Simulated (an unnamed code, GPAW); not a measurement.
# NO/Al(111): work function by functional and basis, part 2 of 3

How far do functional and basis move the work function of NO/Al(111)?

GPAW 26.7.0 and the unnamed code; unnamed-code plane waves; slab in vacuum with a dipole correction, relaxation; PAW set soft_1 (the session's first sound run).

So far: The structure; Relaxing the atoms.

### Step 2. Relaxing the atoms (continued)

Relaxation path:

| step | energy less that of the first step (eV) | largest force component (eV/Å) |
| --- | --- | --- |
| 1 | 0.0000 | 4.0782 |
| 2 | -0.4003 | 0.3365 |
| 3 | -0.4368 | 0.4640 |
| 4 | -0.4448 | 0.3491 |
| 5 | -0.4544 | 0.0463 |
| 6 | -0.4544 | 0.0449 |
| 7 | -0.4532 | 0.1170 |
| 8 | -0.4556 | 0.0254 |
| 9 | -0.4567 | 0.0297 |
| 10 | -0.4594 | 0.0370 |
| 11 | -0.4657 | 0.0670 |
| 12 | -0.4765 | 0.0779 |
| 13 | -0.4956 | 0.1461 |
| 14 | -0.5341 | 0.1749 |
| 15 | -0.6071 | 0.2398 |
| 16 | -0.7055 | 0.4964 |
| 17 | -0.6533 | 1.1246 |
| 18 | -0.7508 | 0.1167 |
| 19 | -0.7525 | 0.1150 |
| 20 | -0.7566 | 0.0290 |
| 21 | -0.7568 | 0.0216 |
| 22 | -0.7571 | 0.0166 |

Relaxation steps 7, 17 were tried and not accepted.

Forces are held to the 4 operations that the run works with; a distortion that breaks them can't arise in this run.

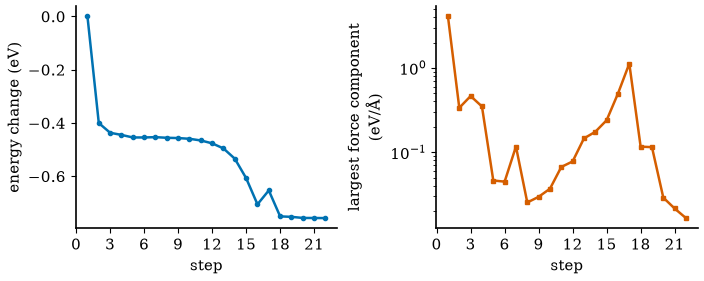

Energy and largest force along the relaxation.

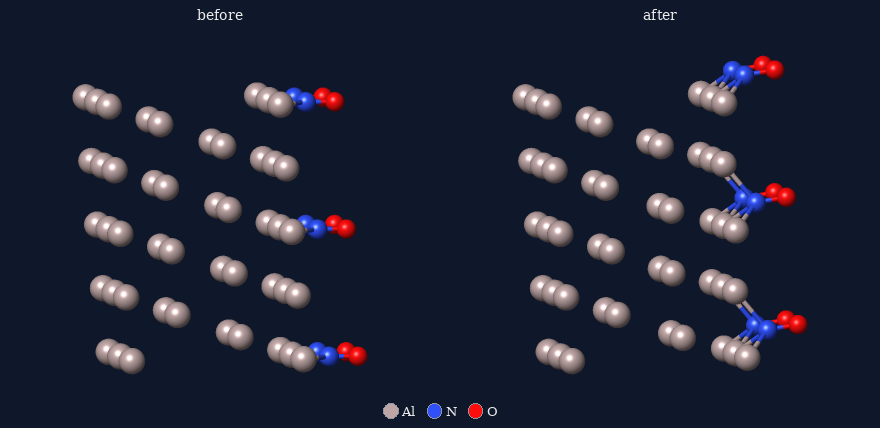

The structure before and after the relaxation, drawn at the same scale. Bonds to atoms that aren't drawn are left out.

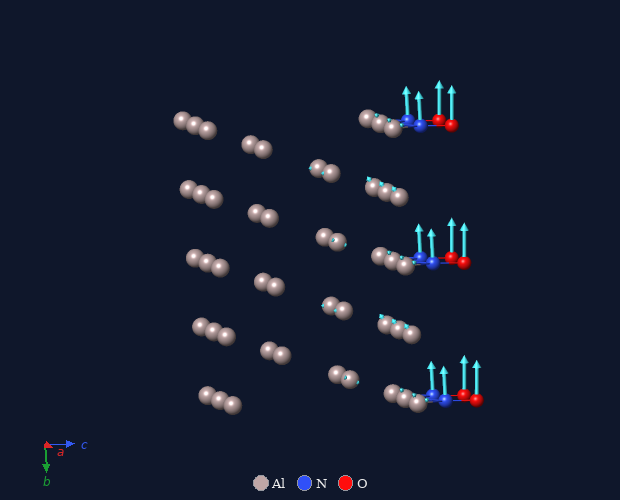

Displacements in the relaxation, scaled; the longest in the cell stands for 1.28 Å. 1×2×1 cells are drawn. Some periodic images of atoms are drawn too.

The atoms that moved most (Å):

| atom | dx | dy | dz | length |
| --- | --- | --- | --- | --- |
| O19 | 0.000 | -1.283 | 0.002 | 1.283 |
| O20 | 0.000 | -1.283 | 0.002 | 1.283 |
| N17 | 0.000 | -1.078 | -0.061 | 1.079 |
| N18 | 0.000 | -1.078 | -0.061 | 1.079 |
| Al8 | 0.000 | -0.170 | -0.108 | 0.201 |
| Al16 | 0.000 | -0.170 | -0.108 | 0.201 |
| Al12 | 0.000 | -0.060 | 0.155 | 0.166 |
| Al4 | 0.000 | -0.060 | 0.155 | 0.166 |

The relaxed structure:

```cif
data_structure
_symmetry_space_group_name_H-M 'P 1'
_symmetry_Int_Tables_number 1
_cell_length_a 5.7276
_cell_length_b 5.7276
_cell_length_c 23.4739
_cell_angle_alpha 90.000
_cell_angle_beta 90.000
_cell_angle_gamma 60.000
_cell_volume 666.89
loop_
_atom_site_label
_atom_site_type_symbol
_atom_site_fract_x
_atom_site_fract_y
_atom_site_fract_z
_atom_site_occupancy
Al1 Al 0.00000 0.00000 0.29820 1
Al2 Al 0.16667 0.16667 0.39781 1
Al3 Al 0.33366 0.33267 0.49351 1
Al4 Al 0.00607 0.98785 0.60364 1
Al5 Al 0.00000 0.50000 0.29820 1
Al6 Al 0.16667 0.66667 0.39781 1
Al7 Al 0.32978 0.84043 0.50138 1
Al8 Al 0.01710 0.46581 0.59242 1
Al9 Al 0.50000 0.00000 0.29820 1
Al10 Al 0.66667 0.16667 0.39781 1
Al11 Al 0.83366 0.33267 0.49351 1
Al12 Al 0.50607 0.98785 0.60364 1
Al13 Al 0.50000 0.50000 0.29820 1
Al14 Al 0.66667 0.66667 0.39781 1
Al15 Al 0.82978 0.84043 0.50138 1
Al16 Al 0.51710 0.46581 0.59242 1
N17 N 0.35863 0.78275 0.64895 1
N18 N 0.85863 0.78275 0.64895 1
O19 O 0.37932 0.74136 0.70188 1
O20 O 0.87932 0.74136 0.70188 1
```

This step gave:

```yaml
free_energy: -10496.1725 eV
smearing_term_ts: 0.3178 eV
symmetry_operations: 4
upper_work_function: 6.371 eV
lower_work_function: 4.049 eV
dipole_along_the_normal: -0.3646 e·Å
dipole_field: -0.09892 V/Å
vacuum_level_above: 6.973 eV
vacuum_level_below: 4.651 eV
```

The electrostatic potential energy of an electron (with the applied field's), less the Fermi level, planar mean oscillates, so the rows of the table below give means over windows of 2.35 Å about each position, cut where the curve ends. Its maxima inside the range that stand out by 2 % of the span (Å: eV): 7.0: -5.41, 8.2: -0.516, 9.4: -5.59, 10.6: -0.599, 11.7: -5.66, 12.9: -0.597, 15.8: 1.08, 20.8: 6.37. Its minima: 6.6: -6.03, 7.3: -6.11, 8.9: -6.17, 9.7: -6.23, 11.3: -6.06, 12.0: -6.05, 14.4: -6.23, 16.3: 0.335.

The electrostatic potential energy of an electron (with the applied field's), less the Fermi level, planar mean by z; means over each step:

| z (Å) | electrostatic potential energy of an electron (with the applied field's), less the Fermi level, planar mean (eV) |
| --- | --- |
| 1.18 | 4.19 |
| 3.53 | 4.02 |
| 5.88 | -0.466 |
| 8.23 | -4.10 |
| 10.58 | -4.13 |
| 12.93 | -4.07 |
| 15.28 | -2.89 |
| 17.63 | 5.13 |
| 19.98 | 6.37 |
| 22.33 | 6.28 |

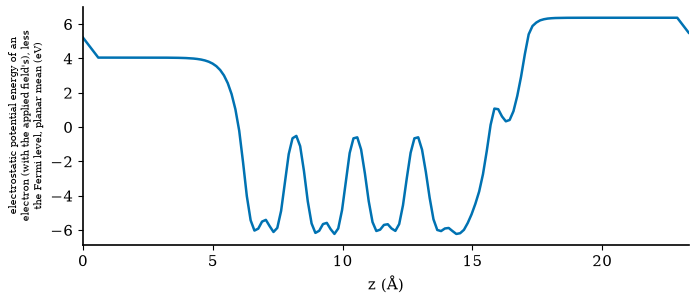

Electrostatic potential energy of an electron (with the applied field's), less the Fermi level, planar mean, plotted against z.

Table of valence density, planar mean by z:

| z (Å) | valence density, planar mean (e/Å³) |
| --- | --- |
| 2.5 | 2.6e-5 |
| 5.0 | 0.0124 |
| 7.5 | 0.181 |
| 10.0 | 0.184 |
| 12.5 | 0.181 |
| 15.0 | 0.410 |
| 17.5 | 0.0219 |
| 20.0 | 2.5e-6 |

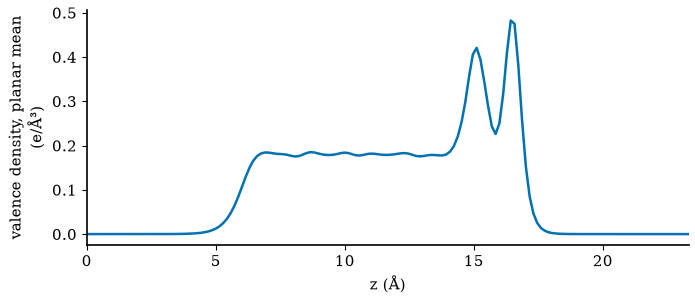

Valence density, planar mean against z.

The relaxation lowered the energy of the cell by 0.757 eV.

### Step 3. The slab's potential

The work function is the vacuum plateau of the electrostatic potential less the Fermi level; a dipole layer lets the two faces have plateaus of their own.

This step: GPAW, PAW setups; slab in vacuum (GPAW 26.7.0).

run.py reads:

```python
import json
import numpy as np
from ase import Atoms
from gpaw import GPAW, PW

slab = Atoms(
    ['Al', 'Al', 'Al', 'Al', 'Al', 'Al', 'Al', 'Al', 'Al', 'Al', 'Al', 'Al', 'Al', 'Al', 'Al', 'Al', 'N', 'N', 'O', 'O'],
    positions=[
        [0.00000, 0.00000, 7.00000],
        [1.43189, 0.82670, 9.33827],
        [2.86378, 1.65013, 11.58471],
        [-0.00000, -0.06025, 14.16973],
        [1.43189, 2.48011, 7.00000],
        [2.86378, 3.30681, 9.33827],
        [4.29567, 4.16872, 11.76926],
        [1.43189, 2.31050, 13.90640],
        [2.86378, 0.00000, 7.00000],
        [4.29567, 0.82670, 9.33827],
        [5.72756, 1.65013, 11.58471],
        [2.86378, -0.06025, 14.16973],
        [4.29567, 2.48011, 7.00000],
        [5.72756, 3.30681, 9.33827],
        [7.15946, 4.16872, 11.76926],
        [4.29567, 2.31050, 13.90640],
        [1.43189, -1.07762, 15.23336],
        [4.29567, -1.07762, 15.23336],
        [1.43189, -1.28292, 16.47590],
        [4.29567, -1.28292, 16.47590]],
    cell=[[5.72756, 0.0, 0.0], [2.86378, 4.96022, 0.0], [0.0, 0.0, 23.4739]],
    pbc=[True, True, False])

slab.calc = GPAW(mode=PW(500), xc='PBE', kpts={'size': (7, 7, 1), 'gamma': True},
                 occupations={'name': 'fermi-dirac', 'width': 0.1}, nbands='200%',
                 convergence={'density': 1e-05}, maxiter=200,
                 poissonsolver={'dipolelayer': 'xy'},
                 symmetry={'tolerance': 1e-3}, txt='slab.txt')
result = {}
energy = slab.get_potential_energy()
fermi = slab.calc.get_fermi_level()
v = slab.calc.get_electrostatic_potential().mean((0, 1)) - fermi
n = slab.calc.get_pseudo_density().mean((0, 1))
L = slab.cell[2, 2]
z = np.arange(len(v)) * L / len(v)
low, high = slab.positions[:, 2].min(), slab.positions[:, 2].max()
below, above = np.interp([low - 4.8, high + 4.8], z, v)
slopes = [np.interp(x, z, np.gradient(v, z)) for x in (low - 4.8, high + 4.8)]
eps = np.array([[slab.calc.get_eigenvalues(k, s) for k in range(len(slab.calc.get_ibz_k_points()))]
                for s in range(slab.calc.get_number_of_spins())]) - fermi
top, bottom = eps[eps < 0].max(), eps[eps > 0].min()
dipole = slab.get_dipole_moment()[2]
print(f'energy {energy:.4f} eV, Fermi level {fermi:.4f} eV, dipole {dipole:.5f} e A')
print(f'potential 4.8 A off the faces, from the Fermi level: lower {below:.4f} eV, upper {above:.4f} eV')
print(f'slope of the potential there: lower {slopes[0]:.5f}, upper {slopes[1]:.5f} eV/A')
print(f'nearest levels on the mesh: {top:.4f} and {bottom:.4f} eV')
print('magnetic moment', round(slab.get_magnetic_moment(), 3))
result.update(energy=energy, fermi=fermi, dipole=dipole, below=below, above=above, slopes=slopes, edges=[top, bottom],
              z=z.tolist(), v=v.tolist(), n=n.tolist(), positions=slab.positions.tolist(),
              forces=slab.get_forces(apply_constraint=False).tolist(), moments=slab.get_magnetic_moments().tolist())
json.dump(result, open('result.json', 'w'))
```

On the command line:

```sh
$ OMP_NUM_THREADS=1 OPENBLAS_NUM_THREADS=1 python run.py
```

Numbers of over 12 decimals in the logs are rounded to 6 here.

Log:

```text
energy -83.1020 eV, Fermi level 0.2428 eV, dipole -0.36229 e A
potential 4.8 A off the faces, from the Fermi level: lower 4.0527 eV, upper 6.3589 eV
slope of the potential there: lower -0.00100, upper 0.00056 eV/A
nearest levels on the mesh: -0.0003 and 0.0172 eV
magnetic moment 0.0
```

Numbers from this step:

| Property | Result |
| --- | --- |
| dipole along the normal | -0.3623 e·Å |
| levels nearest the Fermi level on the mesh | -2.56e-4, 0.01718 eV from the Fermi level |
| upper work function | 6.359 eV |
| lower work function | 4.053 eV |

The electrostatic potential energy of an electron (without an applied field's), less the Fermi level, planar mean oscillates, so the rows of the table below give means over windows of 2.5 Å about each position, cut where the curve ends. Its maxima inside the range that stand out by 2 % of the span (Å: eV): 8.2: -0.492, 10.5: -0.546, 12.9: -0.536, 14.8: -5.29, 16.0: 1.61, 22.9: 6.36. Its minima: 7.0: -15.8, 9.3: -15.9, 11.6: -15.5, 14.1: -15.2, 15.2: -6.80, 16.4: -2.08.

Table of electrostatic potential energy of an electron (without an applied field's), less the Fermi level, planar mean by z; means over each step:

| z (Å) | electrostatic potential energy of an electron (without an applied field's), less the Fermi level, planar mean (eV) |
| --- | --- |
| 0.0 | 4.23 |
| 2.5 | 4.05 |
| 5.0 | 2.82 |
| 7.5 | -6.88 |
| 10.0 | -7.19 |
| 12.5 | -7.27 |
| 15.0 | -6.25 |
| 17.5 | 4.41 |
| 20.0 | 6.36 |
| 22.5 | 6.30 |

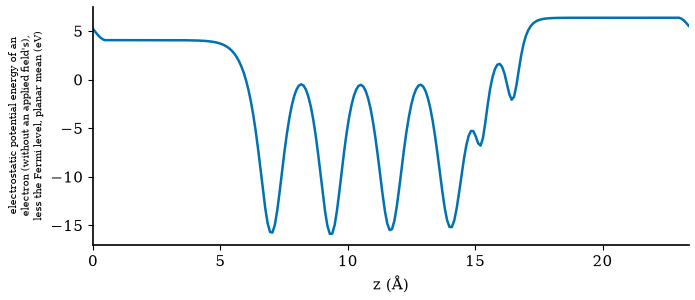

Electrostatic potential energy of an electron (without an applied field's), less the Fermi level, planar mean against z.

The pseudo valence density, planar mean oscillates, so the rows of the table below give means over windows of 2.5 Å about each position, cut where the curve ends. Its maxima inside the range that stand out by 2 % of the span (Å: e/Å³): 6.6: 0.190, 7.5: 0.198, 8.8: 0.202, 10.0: 0.198, 11.1: 0.196, 12.2: 0.198, 13.5: 0.191, 15.0: 0.419, 16.5: 0.493. Its minima: 6.9: 0.147, 8.1: 0.176, 9.4: 0.142, 10.5: 0.178, 11.6: 0.146, 13.0: 0.177, 13.9: 0.158, 15.8: 0.229.

Pseudo valence density, planar mean against z; means over each step:

| z (Å) | pseudo valence density, planar mean (e/Å³) |
| --- | --- |
| 0.0 | 6.3e-7 |
| 2.5 | 8.8e-5 |
| 5.0 | 0.0337 |
| 7.5 | 0.178 |
| 10.0 | 0.182 |
| 12.5 | 0.179 |
| 15.0 | 0.283 |
| 17.5 | 0.130 |
| 20.0 | 1.8e-5 |

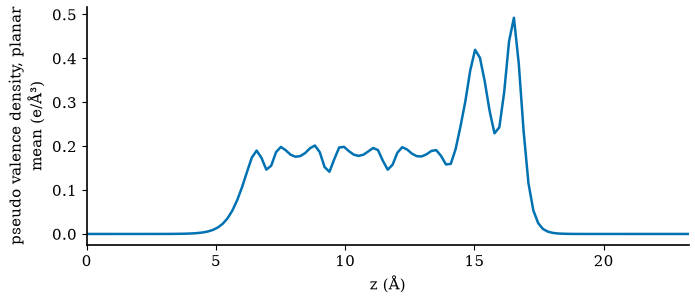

Pseudo valence density, planar mean, plotted against z.

Force by atom:

| atom | x (eV/Å) | y (eV/Å) | z (eV/Å) | size |
| --- | --- | --- | --- | --- |
| Al1 | 0.000 | 0.088 | -0.044 | 0.098 |
| Al2 | 0.000 | -0.110 | -0.113 | 0.158 |
| Al3 | 0.000 | -0.004 | 0.002 | 0.005 |
| Al4 | 0.000 | 0.067 | -0.075 | 0.100 |
| Al5 | 0.000 | -0.072 | -0.033 | 0.079 |
| Al6 | 0.000 | 0.090 | 0.174 | 0.195 |
| Al7 | 0.000 | 0.007 | 0.005 | 0.008 |
| Al8 | 0.000 | -0.048 | -0.039 | 0.062 |
| Al9 | 0.000 | 0.088 | -0.044 | 0.098 |
| Al10 | 0.000 | -0.110 | -0.113 | 0.158 |
| Al11 | 0.000 | -0.004 | 0.002 | 0.004 |
| Al12 | 0.000 | 0.067 | -0.075 | 0.100 |
| Al13 | 0.000 | -0.072 | -0.033 | 0.079 |
| Al14 | 0.000 | 0.090 | 0.174 | 0.195 |
| Al15 | 0.000 | 0.007 | 0.005 | 0.008 |
| Al16 | 0.000 | -0.048 | -0.039 | 0.062 |
| N17 | 0.000 | -0.065 | 0.395 | 0.400 |
| N18 | 0.000 | -0.065 | 0.395 | 0.400 |
| O19 | 0.000 | 0.046 | -0.282 | 0.286 |
| O20 | 0.000 | 0.046 | -0.282 | 0.286 |

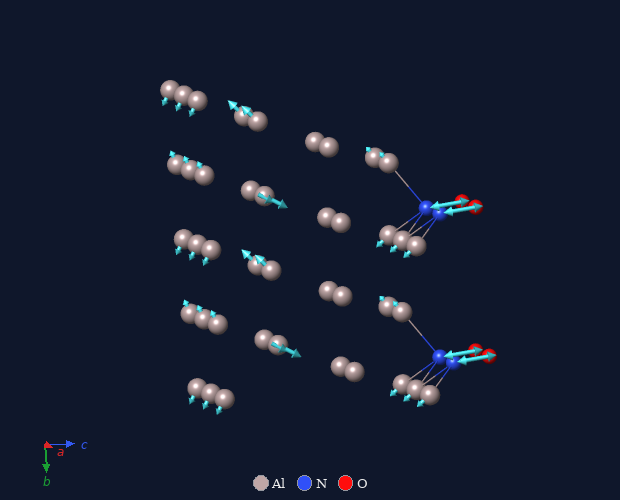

Force as arrows, the longest 0.400 eV/Å. Bonds to atoms that aren't drawn are left out. 1×2×1 cells are drawn. Some periodic images of atoms are drawn too.

The potential is flat to 1.0e-3 eV/Å where it is read, so the vacuum is wide enough. The geometry is the other program's minimum; here the largest force on a free atom is 0.40 eV/Å.

### Step 4. Self-consistent run: xc = "LDA"

The same geometry under LDA, to see how far the functional moves the levels against the vacuum.

run.py: that of step 3 with these lines changed.

```diff
@@ -31,3 +31,3 @@
 
-slab.calc = GPAW(mode=PW(500), xc='PBE', kpts={'size': (7, 7, 1), 'gamma': True},
+slab.calc = GPAW(mode=PW(500), xc='LDA', kpts={'size': (7, 7, 1), 'gamma': True},
                  occupations={'name': 'fermi-dirac', 'width': 0.1}, nbands='200%',
```

Log:

```text
energy -92.5862 eV, Fermi level 0.0206 eV, dipole -0.38126 e A
potential 4.8 A off the faces, from the Fermi level: lower 4.2214 eV, upper 6.6484 eV
slope of the potential there: lower -0.00095, upper 0.00057 eV/A
nearest levels on the mesh: -0.0054 and 0.0110 eV
magnetic moment 0.0
```

This step gave:

```yaml
dipole_along_the_normal: -0.3813 e·Å
levels_nearest_the_fermi_level_on_the_mesh: -0.005353, 0.01095 eV from the Fermi level
upper_work_function: 6.648 eV
lower_work_function: 4.221 eV
```

The electrostatic potential energy of an electron (without an applied field's), less the Fermi level, planar mean oscillates, so the rows of the table below give means over windows of 2 Å about each position, cut where the curve ends. Its maxima inside the range that stand out by 2 % of the span (Å: eV): 8.2: -0.328, 10.5: -0.382, 12.9: -0.367, 14.8: -5.06, 16.0: 1.89, 22.9: 6.65. Its minima: 7.0: -15.5, 9.3: -15.7, 11.6: -15.3, 14.1: -14.9, 15.2: -6.57, 16.4: -1.82.

Electrostatic potential energy of an electron (without an applied field's), less the Fermi level, planar mean against z; means over each step:

| z (Å) | electrostatic potential energy of an electron (without an applied field's), less the Fermi level, planar mean (eV) |
| --- | --- |
| 0 | 4.45 |
| 2 | 4.22 |
| 4 | 4.15 |
| 6 | -2.57 |
| 8 | -5.69 |
| 10 | -6.86 |
| 12 | -7.66 |
| 14 | -8.47 |
| 16 | -0.769 |
| 18 | 6.42 |
| 20 | 6.65 |
| 22 | 6.65 |

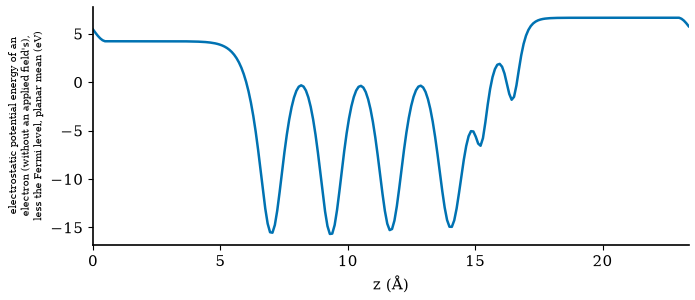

Electrostatic potential energy of an electron (without an applied field's), less the Fermi level, planar mean against z.

The pseudo valence density, planar mean oscillates, so the rows of the table below give means over windows of 2 Å about each position, cut where the curve ends. Its maxima inside the range that stand out by 2 % of the span (Å: e/Å³): 6.6: 0.191, 7.5: 0.200, 8.8: 0.203, 10.0: 0.199, 11.1: 0.197, 12.2: 0.199, 13.5: 0.192, 15.0: 0.418, 16.5: 0.492. Its minima: 6.9: 0.146, 8.1: 0.174, 9.4: 0.141, 10.5: 0.176, 11.6: 0.146, 13.0: 0.175, 13.9: 0.159, 15.8: 0.230.

Pseudo valence density, planar mean against z; means over each step:

| z (Å) | pseudo valence density, planar mean (e/Å³) |
| --- | --- |
| 2 | 1.7e-5 |
| 4 | 0.00263 |
| 6 | 0.103 |
| 8 | 0.184 |
| 10 | 0.178 |
| 12 | 0.179 |
| 14 | 0.224 |
| 16 | 0.339 |
| 18 | 0.0227 |
| 20 | 8.5e-6 |

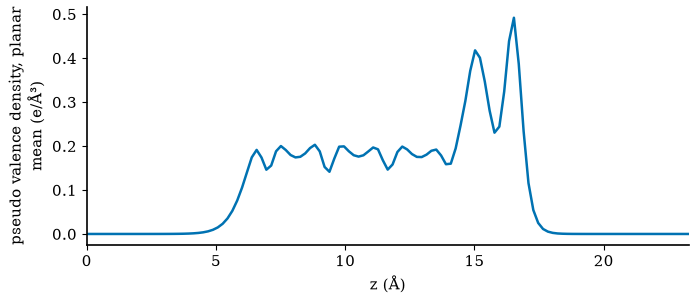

Pseudo valence density, planar mean against z.

Force by atom:

| atom | x (eV/Å) | y (eV/Å) | z (eV/Å) | size |
| --- | --- | --- | --- | --- |
| Al1 | 0.00 | 0.09 | 0.10 | 0.13 |
| Al2 | 0.00 | -0.10 | -0.10 | 0.14 |
| Al3 | 0.00 | -0.01 | -0.02 | 0.02 |
| Al4 | 0.00 | -0.12 | 0.12 | 0.17 |
| Al5 | 0.00 | -0.07 | 0.10 | 0.13 |
| Al6 | 0.00 | 0.08 | 0.17 | 0.18 |
| Al7 | 0.00 | 0.02 | 0.03 | 0.04 |
| Al8 | 0.00 | 0.08 | 0.05 | 0.09 |
| Al9 | 0.00 | 0.09 | 0.10 | 0.13 |
| Al10 | 0.00 | -0.10 | -0.10 | 0.14 |
| Al11 | 0.00 | -0.01 | -0.02 | 0.02 |
| Al12 | 0.00 | -0.12 | 0.12 | 0.17 |
| Al13 | 0.00 | -0.07 | 0.10 | 0.13 |
| Al14 | 0.00 | 0.08 | 0.17 | 0.18 |
| Al15 | 0.00 | 0.02 | 0.03 | 0.04 |
| Al16 | 0.00 | 0.08 | 0.05 | 0.09 |
| N17 | 0.00 | -0.15 | 0.82 | 0.83 |
| N18 | 0.00 | -0.15 | 0.82 | 0.83 |
| O19 | 0.00 | 0.19 | -1.27 | 1.28 |
| O20 | 0.00 | 0.19 | -1.27 | 1.28 |

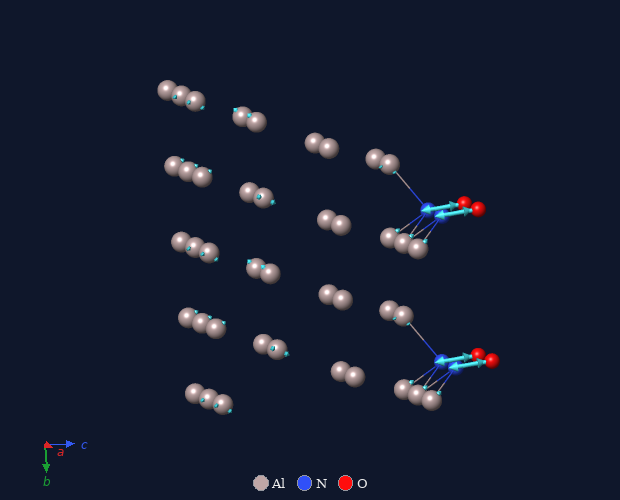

Force as arrows, the longest 1.28 eV/Å. Bonds to atoms that aren't drawn are left out. 1×2×1 cells are drawn. Some periodic images of atoms are drawn too.

The upper face's work function is 6.648 eV, against 6.359 eV in the first plane-wave PBE run at this geometry.

(Continued in part 3 of 3.)

[Logs are printed without paths, hosts, clocks, repeated set-up lines and the standing remarks that a program may print on its own settings, such as how far it seeks lower states.]

[Hosts, paths, dates, database ids (printed as entryN), source tags and the programs' standing remarks are cut or masked in the printed files.]
